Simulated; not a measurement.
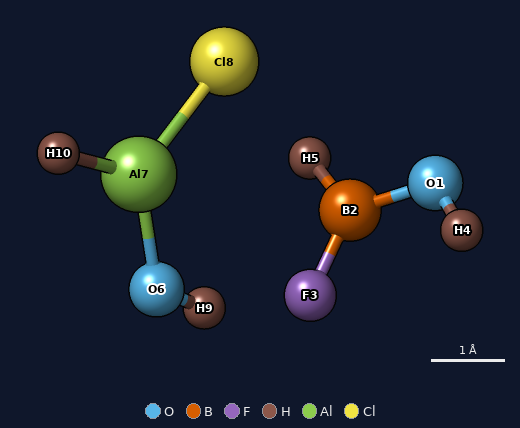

The structure as given in the input (ball-and-stick view, seen at a tilt; atoms are numbered from 1 in the order of the input). Sticks mark near contacts. Bond lengths as drawn: Al–Cl 2.10 Å, Al–H 1.56 Å, Al–O 1.68 Å, B–F 1.33 Å, B–H 1.19 Å, B–O 1.34 Å and H–O 0.96 Å.

Single-point calculation of AlBH₄ClO₂F

System: AlBH₄ClO₂F.
Method: RPA (PBE)/def2-SVP, RKS.

The input
```yaml
crystal:
  periodic: [false, false, false]
  atoms:
    - {symbol: O, position_ang: [-0.975380, 0.172140, 0.165160]}
    - {symbol: B, position_ang: [0.355020, -0.015460, 0.209360]}
    - {symbol: F, position_ang: [1.029220, -0.308960, -0.901240]}
    - {symbol: H, position_ang: [-1.347180, 0.072140, -0.717540]}
    - {symbol: H, position_ang: [0.938320, 0.080140, 1.244260]}
    - {symbol: O, position_ang: [3.697590, -1.245430, 0.734820]}
    - {symbol: Al, position_ang: [3.428050, 0.180430, 1.588530]}
    - {symbol: Cl, position_ang: [2.216100, 0.156130, 3.298350]}
    - {symbol: H, position_ang: [3.329740, -2.094440, 0.975040]}
    - {symbol: H, position_ang: [4.088630, 1.507460, 1.091640]}
basis:
  gaussian: {orbitals: def2-SVP}
hamiltonian: {xc: pbe}
correlation: {method: rpa, frozen_orbitals: {Al: 5, B: 1, Cl: 5, F: 1, H: 0, O: 1}}
```

Command:
```bash
dft run job.yaml --threads 1 --pin off --max-ram 2610MiB --events-out events.jsonl --progress --plain --runs-dir runs
```

The program's output
```
Functional definition: PBE
  name "PBE"
  parameter kappa = 0.804
  parameter beta = 0.06672455060314922
  exchange = pbe_x(kappa = kappa, mu = beta*pi^2/3)
  correlation = pbe_c(beta = beta)
1049 factors; integrals over basis functions are off by at most 1.3e-3 eV
mean field evaluation 1: about -26637.9890 eV, gradient 7.8e1 eV
mean field evaluation 2: about -26637.9817 eV, gradient 7.8e1 eV
mean field evaluation 4: about -26646.8379 eV, gradient 3.0e1 eV
mean field evaluation 8: about -26648.9148 eV, gradient 7.3e-1 eV
mean field evaluation 16: about -26648.9127 eV, gradient 5.6e-4 eV
mean field -26648.91271490 eV, -979.3294789908 hartree, gradient 6.9e-6 eV, S^2 0.000000; 0 other end points of the search recorded, 0 dependent functions left out
14 core orbitals not correlated: weight in the atoms' cores, before any rotation towards them, 1.000 or more for the frozen orbitals, at most 0.000 for the correlated occupied ones
reference -26594.61661653 eV, -977.3341341789 hartree; 18, 18 occupied and 80, 80 virtual orbitals, 1049 factors
Total energy: -26630.26875505 eV, -978.6443261036 hartree
```

Key numbers

| quantity | value |
| --- | --- |
| outcome | converged |
| total energy | −978.644326 hartree |
| SCF energy | −979.329481 hartree |
| correlation energy | −1.310192 hartree |
| basis functions | 112 |
| SCF solution under orbital rotations | stable |
| hardware | 1 thread of Intel Xeon @ 2.70GHz, 189 GiB of memory available, shared host |
| wall time | 4.5 s |
| peak memory | 0.18 GiB |
